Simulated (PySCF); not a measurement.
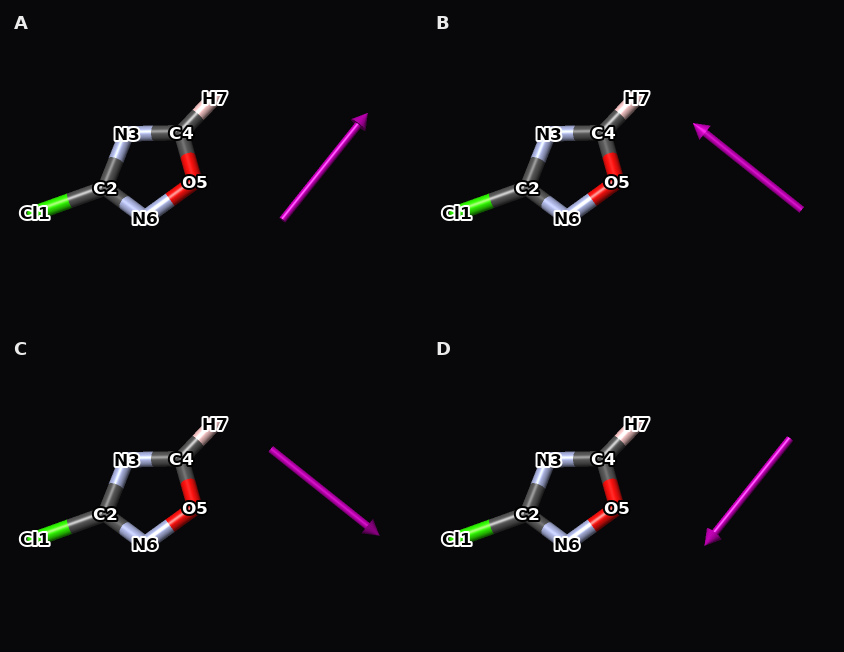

The same molecule four times, each with an arrow. Computed geometry: GFN2-xTB optimisation. No frequency run is at hand to confirm it as a minimum. Properties computed with B3LYP/pcJ-1, gas phase (PySCF 2.14.0).

Which arrow points along the dipole moment, from the negative to the positive end?

A. The dipole moment is 1.88 D; it points from the side of Cl1 to the side of H7 (the outermost atoms at the two ends).

Run time: the B3LYP/pcJ-1 indirect spin-spin coupling run behind this (7 atoms in its input) took 28 s (wall time) on one thread (processor not recorded).
